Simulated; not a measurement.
# Zr2TiB2: a trial structure relaxed, part 3 of 3

Where does this trial cell of Zr2TiB2 go when cell and atoms are let free?

DFT PBE, scalar-relativistic, plane waves, PAW. Earlier steps stand in the parts before.

## (5) Relaxation on the finer mesh

The end of the coarse run is made exact in the group found at a tolerance of 0.06 Å and reduced to its primitive cell.

Contents of input.yaml:

```yaml
crystal:
  lattice:
    - [4.1201968252, 0.0, 0.0]
    - [-2.0600984126, 3.5681951192, 0.0]
    - [0.0, 0.0, 5.1348562931]
  atoms:
    - { symbol: Zr, position: [0.3333333333, 0.6666666667, 0.3018171797] }
    - { symbol: Zr, position: [0.6666666667, 0.3333333333, 0.6981828203] }
    - { symbol: Ti, position: [0.0, 0.0, 0.0] }
    - { symbol: B, position: [0.3333333333, 0.6666666667, 0.7986369746] }
    - { symbol: B, position: [0.6666666667, 0.3333333333, 0.2013630254] }
basis:
  ecutwfc: 420
kpoints:
  mp_grid: { grid: [12, 12, 8] }
hamiltonian:
  xc: pbe
scf:
  occupations: { method: gaussian, width: 0.1 }
output:
  forces: true
  stress: true
  eigenvalues: true
  write_density: true
  write_potential: true
  elf: true
  volumetric_format: npy
relax:
  adjacent_minimum: "off"
  f_tol: 0.01
  max_steps: 80
  cell: { stress_tol: 0.05 }
```

The run is started by

```sh
> dft run input.yaml --threads 1 --pin off --max-ram 2560MiB --backend cpu --events-out ev --progress --plain --runs-dir out
```

What it wrote:

```text
Warning: RAYON_NUM_THREADS=1 ignored (pool sized by the plan → 1); use --threads N
Engine: dft, aarch64-unknown-linux-gnu
Pseudopotentials: kind: paw
Pseudopotential: Zr, paw, valence charge 12, recommended cutoff 420 eV (normal), Zr.paw
Pseudopotential: Ti, paw, valence charge 12, recommended cutoff 420 eV (normal), Ti.paw
Pseudopotential: B, paw, valence charge 3, recommended cutoff 420 eV (normal), B.paw
Functional definition: PBE
  parameter kappa = 0.804
  parameter beta = 0.06672455060314922
  exchange = pbe_x(kappa = kappa, mu = beta*pi^2/3)
  correlation = pbe_c(beta = beta)
Crystal: 5 atoms, lattice volume = 75.491 Å³
Basis set: ecut = 420 eV, 1445 PW (Γ), exchange–correlation on 60×60×72 points (8 copies of the dense FFT grid, shifted against one another)
Bands: 26, of which v1, the nominal top of the filled ones, is band 21 counted from 1 (20 counted from 0)
Symmetry: 12 space group operations
Space group: P-3m1 (ITA 164), of the structure as read, at distance tolerance 4.2e-5 Å
k-points: 131 of 1152
Non-local potential: Zr, projectors of the file, l = 0: 3, l = 1: 2, l = 2: 2, l = 3: 2
Non-local potential: Ti, projectors of the file, l = 0: 3, l = 1: 2, l = 2: 3, l = 3: 1
Non-local potential: B, projectors of the file, l = 0: 2, l = 1: 2, l = 2: 1
PAW form: soft (Blöchl's): semilocal exchange-correlation on the pseudo side does not see the compensation charge
PAW one-centre angular grid: Zr, 590 points (default); XC on 64 Gauss nodes
PAW one-centre angular grid: Ti, 590 points (default); XC on 64 Gauss nodes
PAW one-centre angular grid: B, 110 points (default); XC on 64 Gauss nodes
Initial density: superposition of atomic densities (neutral atoms: chi_scale 0, normalization atom), corrected by the library's trained network
Initial wavefunctions: pseudopotential atomic-orbital guess
Functional: x = pbe(κ = 0.804, μ = 0.2195149727645171), c = pbe(β = 0.06672455060314922)
SCF iter   1: F=—  HF=-11180.283252 eV  |F-HF|=—  |Δ(HF+E_count)|=         —  Δρ=4.80e-3  dr2=3.22e-2  ethr=1.77e-3  ⟨swp⟩=4.4  Hψ=13896  notcnv=0
preconditioner: auto → Kerker (q_TF=auto, 2.474 Å⁻¹)  [metal: Δε(μ)=0.022 eV  Ē_g=4.377 eV  σ=0.100 eV  W_gap=0.13  n_scr=22 (ndim 8)  ℏωp=18.1 eV  f_vac=0.000  D(μ)=2.52/eV (n_scr^D=22)]
SCF iter   2: F=—  HF=-11180.280195 eV  |F-HF|=—  |Δ(HF+E_count)|=   3.06e-3  Δρ=2.86e-3  dr2=1.12e-2  ethr=7.66e-5  ⟨swp⟩=1.0  Hψ=4465  notcnv=0
SCF iter   3: F=—  HF=-11180.278519 eV  |F-HF|=—  |Δ(HF+E_count)|=   1.68e-3  Δρ=4.43e-4  dr2=2.90e-4  ethr=2.67e-5  ⟨swp⟩=2.0  Hψ=4381  notcnv=0
SCF iter   4: F=—  HF=-11180.278452 eV  |F-HF|=—  |Δ(HF+E_count)|=   6.61e-5  Δρ=1.09e-4  dr2=1.28e-5  ethr=6.92e-7  ⟨swp⟩=2.0  Hψ=4536  notcnv=0
SCF iter   5: F=—  HF=-11180.278437 eV  |F-HF|=—  |Δ(HF+E_count)|=   1.53e-5  Δρ=2.81e-5  dr2=9.51e-7  ethr=3.04e-8  ⟨swp⟩=2.0  Hψ=4169  notcnv=0
SCF iter   6: F=-11180.278437 eV  HF=-11180.278437 eV  |F-HF|=4.58e-9  |Δ(HF+E_count)|=   1.17e-7  Δρ=8.68e-6  dr2=8.97e-8  ethr=2.38e-10  ⟨swp⟩=10.2  Hψ=23918  notcnv=0
SCF 1 converged in 6 iterations: F = -11180.278437 eV  dr2 = 8.97e-8
relax step   1: F+E_penalty+E_count = -11180.27843703 eV  Δ(F+E_penalty+E_count) = +0.000e0 eV  max|allowed force component| = 1.828e-2 eV/Å  Δτ_max = 0.0000 Å  P = -0.150 GPa  Ω = 75.491 Å³  (6 SCF iters, dr2 threshold 1.00e-7 eV, accepted)
Crystal: 5 atoms, lattice volume = 75.354 Å³
Initial density: handed on by an earlier stage of this run
Initial wavefunctions: those handed on with the density
iter 1 solved again at ethr=5.58e-7 eV; its pass at ethr=3.10e-3 eV (dr2=2.34e-4 eV) is discarded
SCF iter   1: F=—  HF=-11180.278729 eV  |F-HF|=—  |Δ(HF+E_count)|=         —  Δρ=4.25e-4  dr2=2.18e-4  ethr=5.58e-7  ⟨swp⟩=2.0  Hψ=17620  notcnv=0
preconditioner: auto → Kerker (q_TF=auto, 2.475 Å⁻¹)  [metal: Δε(μ)=0.031 eV  Ē_g=4.389 eV  σ=0.100 eV  W_gap=0.17  n_scr=22 (ndim 8)  ℏωp=18.1 eV  f_vac=0.000  D(μ)=2.48/eV (n_scr^D=20)]
SCF iter   2: F=—  HF=-11180.278698 eV  |F-HF|=—  |Δ(HF+E_count)|=   3.17e-5  Δρ=2.35e-4  dr2=6.93e-5  ethr=5.18e-7  ⟨swp⟩=1.0  Hψ=3410  notcnv=0
SCF iter   3: F=—  HF=-11180.278662 eV  |F-HF|=—  |Δ(HF+E_count)|=   3.57e-5  Δρ=4.94e-5  dr2=5.35e-6  ethr=1.65e-7  ⟨swp⟩=2.0  Hψ=4193  notcnv=0
SCF iter   4: F=—  HF=-11180.278660 eV  |F-HF|=—  |Δ(HF+E_count)|=   1.65e-6  Δρ=1.75e-5  dr2=2.98e-7  ethr=1.27e-8  ⟨swp⟩=2.0  Hψ=4209  notcnv=0
iter 5 did not close the SCF: its close was put off for the readings that it lacked (scf_convergence_deferred on its scf_iter line)
SCF iter   5: F=-11180.278660 eV  HF=-11180.278660 eV  |F-HF|=4.80e-10  |Δ(HF+E_count)|=   4.47e-8  Δρ=3.53e-6  dr2=1.27e-8  ethr=7.10e-10  ⟨swp⟩=2.0  Hψ=4396  notcnv=0
SCF iter   6: F=-11180.278660 eV  HF=-11180.278660 eV  |F-HF|=4.18e-11  |Δ(HF+E_count)|=  7.89e-10  Δρ=1.02e-6  dr2=9.12e-10  ethr=3.02e-11  ⟨swp⟩=5.7  Hψ=18558  notcnv=0
SCF 2 converged in 6 iterations: F = -11180.278660 eV  dr2 = 9.12e-10
relax step   2: F+E_penalty+E_count = -11180.27866039 eV  Δ(F+E_penalty+E_count) = -2.234e-4 eV  max|allowed force component| = 1.812e-2 eV/Å  Δτ_max = 0.0044 Å  P = +0.156 GPa  Ω = 75.354 Å³  energy of the carried Pulay correction = +6.828e-5 eV  (6 SCF iters, dr2 threshold 2.08e-7 eV, accepted)
Crystal: 5 atoms, lattice volume = 75.443 Å³
iter 1 solved again at ethr=7.18e-7 eV; its pass at ethr=3.10e-3 eV (dr2=3.02e-4 eV) is discarded
SCF iter   1: F=—  HF=-11180.278740 eV  |F-HF|=—  |Δ(HF+E_count)|=         —  Δρ=4.05e-4  dr2=3.07e-4  ethr=7.18e-7  ⟨swp⟩=1.0  Hψ=14887  notcnv=0
preconditioner: auto → Kerker (q_TF=auto, 2.475 Å⁻¹)  [metal: Δε(μ)=0.031 eV  Ē_g=4.383 eV  σ=0.100 eV  W_gap=0.17  n_scr=22 (ndim 8)  ℏωp=18.1 eV  f_vac=0.000  D(μ)=2.48/eV (n_scr^D=20)]
SCF iter   2: F=—  HF=-11180.278716 eV  |F-HF|=—  |Δ(HF+E_count)|=   2.40e-5  Δρ=1.65e-4  dr2=5.88e-5  ethr=7.18e-7  ⟨swp⟩=1.1  Hψ=3420  notcnv=0
SCF iter   3: F=—  HF=-11180.278690 eV  |F-HF|=—  |Δ(HF+E_count)|=   2.61e-5  Δρ=2.68e-5  dr2=1.06e-6  ethr=1.40e-7  ⟨swp⟩=2.0  Hψ=3860  notcnv=0
iter 4 did not close the SCF: its close was put off for the readings that it lacked (scf_convergence_deferred on its scf_iter line)
SCF iter   4: F=-11180.278690 eV  HF=-11180.278690 eV  |F-HF|=2.25e-8  |Δ(HF+E_count)|=   2.46e-7  Δρ=5.45e-6  dr2=3.67e-8  ethr=2.51e-9  ⟨swp⟩=2.0  Hψ=4561  notcnv=0
iter 5 did not close the SCF: its close was put off for the readings that it lacked (scf_convergence_deferred on its scf_iter line)
SCF iter   5: F=-11180.278690 eV  HF=-11180.278690 eV  |F-HF|=1.43e-9  |Δ(HF+E_count)|=   7.13e-9  Δρ=1.45e-6  dr2=2.22e-9  ethr=8.73e-11  ⟨swp⟩=2.0  Hψ=4489  notcnv=0
SCF iter   6: F=-11180.278690 eV  HF=-11180.278690 eV  |F-HF|=6.91e-11  |Δ(HF+E_count)|=  2.11e-10  Δρ=2.60e-7  dr2=9.66e-11  ethr=5.29e-12  ⟨swp⟩=5.3  Hψ=17378  notcnv=0
SCF 3 converged in 6 iterations: F = -11180.278690 eV  dr2 = 9.66e-11
relax step   3: F+E_penalty+E_count = -11180.27868980 eV  Δ(F+E_penalty+E_count) = -2.941e-5 eV  max|allowed force component| = 7.991e-3 eV/Å  Δτ_max = 0.0013 Å  P = -0.005 GPa  Ω = 75.443 Å³  energy of the carried Pulay correction = +2.412e-5 eV  (6 SCF iters, dr2 threshold 8.88e-8 eV, accepted)
Crystal: 5 atoms, lattice volume = 75.439 Å³
iter 1 solved again at ethr=5.99e-8 eV; its pass at ethr=3.10e-3 eV (dr2=2.51e-5 eV) is discarded
SCF iter   1: F=—  HF=-11180.278728 eV  |F-HF|=—  |Δ(HF+E_count)|=         —  Δρ=1.18e-4  dr2=2.56e-5  ethr=5.99e-8  ⟨swp⟩=2.8  Hψ=17574  notcnv=0
preconditioner: auto → Kerker (q_TF=auto, 2.475 Å⁻¹)  [metal: Δε(μ)=0.032 eV  Ē_g=4.385 eV  σ=0.100 eV  W_gap=0.17  n_scr=22 (ndim 8)  ℏωp=18.1 eV  f_vac=0.000  D(μ)=2.48/eV (n_scr^D=20)]
SCF iter   2: F=—  HF=-11180.278713 eV  |F-HF|=—  |Δ(HF+E_count)|=   1.50e-5  Δρ=5.70e-5  dr2=6.19e-6  ethr=5.99e-8  ⟨swp⟩=1.1  Hψ=3418  notcnv=0
SCF iter   3: F=—  HF=-11180.278709 eV  |F-HF|=—  |Δ(HF+E_count)|=   4.87e-6  Δρ=1.25e-5  dr2=3.21e-7  ethr=1.47e-8  ⟨swp⟩=2.2  Hψ=4146  notcnv=0
SCF iter   4: F=—  HF=-11180.278708 eV  |F-HF|=—  |Δ(HF+E_count)|=   1.02e-7  Δρ=3.66e-6  dr2=1.49e-8  ethr=7.63e-10  ⟨swp⟩=2.0  Hψ=4323  notcnv=0
iter 5 did not close the SCF: its close was put off for the readings that it lacked (scf_convergence_deferred on its scf_iter line)
SCF iter   5: F=-11180.278708 eV  HF=-11180.278708 eV  |F-HF|=3.13e-10  |Δ(HF+E_count)|=   3.02e-9  Δρ=7.99e-7  dr2=5.59e-10  ethr=3.55e-11  ⟨swp⟩=2.0  Hψ=4449  notcnv=0
SCF iter   6: F=-11180.278708 eV  HF=-11180.278708 eV  |F-HF|=2.91e-11  |Δ(HF+E_count)|=  1.35e-10  Δρ=1.61e-7  dr2=5.42e-11  ethr=1.33e-12  ⟨swp⟩=4.2  Hψ=17059  notcnv=0
SCF 4 converged in 6 iterations: F = -11180.278708 eV  dr2 = 5.42e-11
relax step   4: F+E_penalty+E_count = -11180.27870846 eV  Δ(F+E_penalty+E_count) = -1.866e-5 eV  max|allowed force component| = 8.836e-4 eV/Å  Δτ_max = 0.0008 Å  P = -0.008 GPa  Ω = 75.439 Å³  energy of the carried Pulay correction = +2.581e-5 eV  (6 SCF iters, dr2 threshold 1.16e-8 eV, accepted)
Initial wavefunctions: pseudopotential atomic-orbital guess (no wavefunctions were taken with the density)
iter 1 solved again at ethr=2.12e-8 eV; its pass at ethr=3.10e-3 eV (dr2=8.89e-6 eV) is discarded
SCF iter   1: F=—  HF=-11180.278696 eV  |F-HF|=—  |Δ(HF+E_count)|=         —  Δρ=3.68e-6  dr2=1.17e-9  ethr=2.12e-8  ⟨swp⟩=3.7  Hψ=24209  notcnv=0
preconditioner: auto → Kerker (q_TF=auto, 2.475 Å⁻¹)  [metal: Δε(μ)=0.032 eV  Ē_g=4.385 eV  σ=0.100 eV  W_gap=0.18  n_scr=22 (ndim 8)  ℏωp=18.1 eV  f_vac=0.000  D(μ)=2.48/eV (n_scr^D=20)]
SCF iter   2: F=—  HF=-11180.278679 eV  |F-HF|=—  |Δ(HF+E_count)|=   1.67e-5  Δρ=1.99e-6  dr2=3.44e-10  ethr=2.80e-12  ⟨swp⟩=3.0  Hψ=8271  notcnv=0
iter 3 did not close the SCF: its close was put off for the readings that it lacked (scf_convergence_deferred on its scf_iter line)
SCF iter   3: F=-11180.278679 eV  HF=-11180.278679 eV  |F-HF|=2.18e-11  |Δ(HF+E_count)|=   2.04e-9  Δρ=2.72e-7  dr2=1.83e-11  ethr=1.00e-12  ⟨swp⟩=2.5  Hψ=5856  notcnv=0
iter 4 did not close the SCF: its close was put off for the readings that it lacked (scf_convergence_deferred on its scf_iter line)
SCF iter   4: F=-11180.278679 eV  HF=-11180.278679 eV  |F-HF|=3.64e-12  |Δ(HF+E_count)|=  2.55e-11  Δρ=9.17e-8  dr2=3.88e-12  ethr=1.00e-12  ⟨swp⟩=1.0  Hψ=3406  notcnv=0
iter 5 did not close the SCF: its close was put off for the readings that it lacked (scf_convergence_deferred on its scf_iter line)
SCF iter   5: F=-11180.278679 eV  HF=-11180.278679 eV  |F-HF|=3.64e-12  |Δ(HF+E_count)|=  3.64e-12  Δρ=2.60e-8  dr2=4.93e-13  ethr=1.00e-12  ⟨swp⟩=1.0  Hψ=3406  notcnv=0
iter 6 did not close the SCF: its close was put off for the readings that it lacked (scf_convergence_deferred on its scf_iter line)
SCF iter   6: F=-11180.278679 eV  HF=-11180.278679 eV  |F-HF|=1.82e-12  |Δ(HF+E_count)|=  5.46e-12  Δρ=9.14e-9  dr2=3.75e-14  ethr=1.00e-12  ⟨swp⟩=1.0  Hψ=3406  notcnv=0
SCF iter   7: F=-11180.278679 eV  HF=-11180.278679 eV  |F-HF|=1.82e-12  |Δ(HF+E_count)|=  1.82e-12  Δρ=4.71e-9  dr2=5.90e-15  ethr=1.00e-12  ⟨swp⟩=2.1  Hψ=10096  notcnv=0
SCF 5 converged in 7 iterations: F = -11180.278679 eV  dr2 = 5.90e-15
relax step   5: F+E_penalty+E_count = -11180.27867906 eV  Δ(F+E_penalty+E_count) = +2.940e-5 eV  max|allowed force component| = 8.765e-4 eV/Å  Δτ_max = 0.0000 Å  P = -0.009 GPa  Ω = 75.439 Å³  stress off target by 2.69e-2 GPa  SCF on the basis re-selected at this cell (its energy is not comparable with the rows above)  (7 SCF iters)
basis re-selected at this cell: Δ(F+E_penalty+E_count) = +2.940e-5 eV, ΔP = -0.000 GPa vs the last step (what re-selecting the basis moved, of the pressure what is left beyond the Pulay correction that the steps carried, after the strain that the cell walked since its last selection, with what the two solves' SCF thresholds leave and, on support functions, any second-order correction that the steps lacked; it is no measure of the basis error at this ecutwfc). This SCF's stress stands 2.69e-2 GPa from its target on what of the cell is left free (relax.cell.stress_tol is 5.00e-2 GPa) and its largest allowed force component is 8.76e-4 eV/Å (relax.f_tol is 1.00e-2 eV/Å): within both
SCF converged after 7 iterations
Free energy (F): -11180.278679 eV
Harris-Foulkes:  -11180.278679 eV  (|F-HF|=1.82e-12)
Internal energy: -11180.266270 eV  (E = F + TS)
E sigma→0 (E₀):  -11180.272474 eV
Entropy (-TS):   -0.012409 eV (-2.482 meV/atom)
Fermi energy:    13.316676 eV
--- Per-component energies (eV) ---
  E_band       = -317.061095
  E_kinetic    = 1034.378648
  E_local      = -2234.750551  (includes V_loc(G=0)·N_el)
  E_nonlocal   = 191.709486
  E_hartree    = 804.950248
  E_xc         = -485.780173
  E_vxc        = -581.178200  (∫ρ·V_xc dr)
  E_paw        = -7112.891564  (= ΣΔE_a)
  E_vpaw       = -337.121141  (= ΣTr[D̂ρ^β])
  E_aug_tail   = 0.000165  (compensation charges beyond the density's cutoff)
  E_ewald      = -3377.882531
  E_smearing   = -0.012409  (= −TS)
  E_closure    = 0.000000  (closes the sum)
  Σ components = -11180.278679   (vs F -11180.278679, Δ=0.00e0)
--- Forces (eV/Å), atoms counted from 1 ---
  atom   1  Zr     0.00000000     0.00000000    -0.00087649
  atom   2  Zr    -0.00000000    -0.00000000     0.00087649
  atom   3  Ti     0.00000000     0.00000000     0.00000000
  atom   4  B      0.00000000     0.00000000    -0.00041859
  atom   5  B     -0.00000000    -0.00000000     0.00041859
  max |Σ_I F_I| component: 6.48e-17 eV/Å
--- Stress (GPa, compression-positive) ---
        0.000551       0.000000       0.000000
        0.000000       0.000551       0.000000
        0.000000       0.000000      -0.026892
  P = ⅓ Tr σ = -0.0086 GPa (-0.086 kbar)
--- Band table (eV; the first three rows and the last of 131) ---
  k-point 0: bands = ["-43.4392", "-35.0444", "-34.9463", "-19.7708", "-19.7153", "-19.7153", "-13.3408", "-13.2102", "-13.2102", "-12.9775", "-12.9775", "-12.9132", "4.6353", "7.0838", "10.3772", "10.3772", "10.4123", "11.3584", "11.3584", "11.8706", "11.8706", "14.8412", "15.5709", "15.8566", "15.8566", "16.3136"]
  k-point 1: bands = ["-43.4392", "-35.0438", "-34.9469", "-19.7708", "-19.7153", "-19.7153", "-13.3300", "-13.2059", "-13.2059", "-12.9819", "-12.9819", "-12.9258", "4.7361", "7.0846", "10.2483", "10.2483", "10.2750", "11.3673", "11.3673", "12.0593", "12.0593", "14.4494", "15.1880", "15.4580", "15.4580", "16.8244"]
  k-point 2: bands = ["-43.4392", "-35.0423", "-34.9485", "-19.7707", "-19.7152", "-19.7152", "-13.3009", "-13.1949", "-13.1949", "-12.9933", "-12.9933", "-12.9595", "5.0195", "7.0387", "9.9695", "10.0128", "10.0128", "11.3961", "11.3961", "12.4201", "12.4201", "13.5877", "14.9238", "15.1536", "15.1536", "16.6402"]
  k-point 130: bands = ["-43.4375", "-34.9922", "-34.9922", "-19.7797", "-19.7307", "-19.7307", "-13.3430", "-13.3430", "-13.2665", "-13.0137", "-12.9186", "-12.9186", "7.3489", "7.3489", "9.9783", "9.9783", "10.1428", "11.8416", "11.8574", "11.8574", "13.5913", "13.5925", "13.5925", "13.9556", "14.7605", "15.6589"]
--- Relaxed structure (4 steps of the walk, 4 accepted, 1 SCFs on fresh bases) ---
  F+E_penalty+E_count = -11180.27867906 eV   max|allowed force component| = 8.765e-4 eV/Å   (the final SCF, on the basis selected at the relaxed cell)
  cell:  # Å, volume = 75.4392 Å³
    - [4.123111715829613, 2.503411453245893e-34, -7.345924813792811e-19]
    - [-2.0615558579148066, 3.5707194885496905, 3.672962406896401e-19]
    - [-9.154967555947488e-19, 6.863809890807264e-33, 5.124082268578028]
  atoms:
    - { symbol: Zr, position: [0.3333333333333333, 0.6666666666666666, 0.3009771355185266] }
    - { symbol: Zr, position: [0.6666666666666666, 0.3333333333333333, 0.6990228644814733] }
    - { symbol: Ti, position: [1.3872406659705057e-34, 1.2031906022327122e-35, 4.2229114530134314e-20] }
    - { symbol: B, position: [0.3333333333333333, 0.6666666666666666, 0.7980200909686604] }
    - { symbol: B, position: [0.6666666666666666, 0.3333333333333333, 0.20197990903133944] }
```

It took 61 s on 1 thread of Arm Neoverse V2, shared host; peak memory 0.52 GiB.

Relaxation path:

| step | E - E(step 1) (eV/cell) | largest force component (eV/Å) | pressure (GPa) | volume (Å³) |
| --- | --- | --- | --- | --- |
| 1 | 0.0000 | 0.0183 | -0.15 | 75.49 |
| 2 | -0.0002 | 0.0181 | 0.16 | 75.35 |
| 3 | -0.0003 | 0.0080 | -0.01 | 75.44 |
| 4 | -0.0003 | 0.0009 | -0.01 | 75.44 |
| 5 | -0.0002 | 0.0009 | -0.01 | 75.44 |

Step 1 is the start. Step 5 repeats the geometry before it on a plane-wave basis chosen anew for that cell, so its energy need not be comparable with the rows above.

|  | before | after | change |
| --- | --- | --- | --- |
| a (Å) | 4.120 | 4.123 | +0.1 % |
| b (Å) | 4.120 | 4.123 | +0.1 % |
| c (Å) | 5.135 | 5.124 | -0.2 % |
| volume (Å³/atom) | 15.10 | 15.09 | -0.1 % |
| shortest distance (Å) | 2.434 | 2.434 | 0.0 % |
| space group (0.01 Å) | P-3m1 | P-3m1 | same |

Forces and stress were held to the start's 12 operations: a distortion of lower symmetry was not tested.

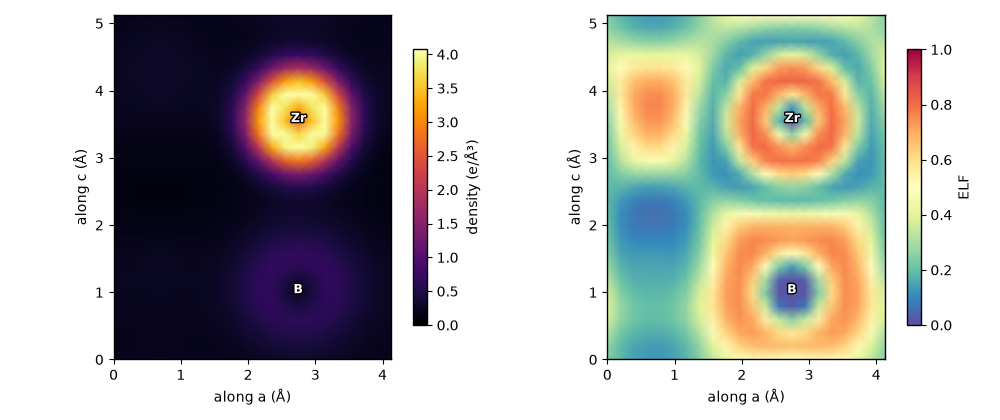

Density (left) and ELF (right) in a lattice plane of the grid's cell (edges 4.12 and 5.12 Å, at 0.333 of the third edge), which holds Zr and B. Only atoms in the plane are labelled. Both are smooth fields of the valence electrons: close to the nuclei they are not physical.

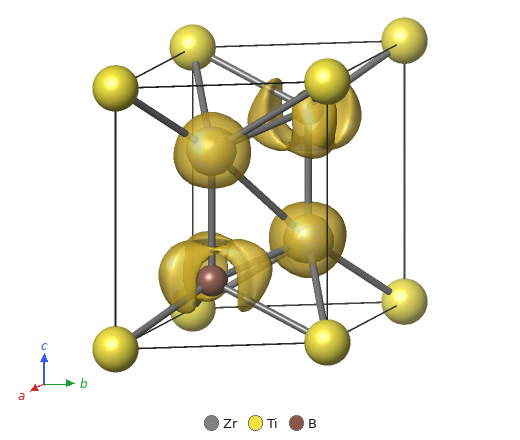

Surface of ELF = 0.75, drawn in one cell.

The highest ELF values outside the cores: 0.81 beside B, off the lines to its neighbours, 0.9 Å from B.

## (6) Results

What follows sums up all 3 parts. Changes of volume or cell count from the first structure of part 1.

| quantity | value |
| --- | --- |
| symmetry at the end (tolerance 0.05 Å) | space group P-3m1 (No. 164) |
| conventional cell | a = 4.123 Å, b = 4.123 Å, c = 5.124 Å, α = 90.00°, β = 90.00°, γ = 120.00° |
| volume | 15.09 Å³/atom |
| energy over the elements | -0.22 eV/atom |
| gap on the mesh | none (metal) |

In words: The space group P-3m1 (No. 164) is kept, and the volume per atom grows by 30.5 % from the first guess. It lies below the elements, which doesn't yet make it stable: competing phases were not computed in this session. No finished test with a distortion of lower symmetry is shown, so the end may be a saddle point. Other magnetic orders were not searched.
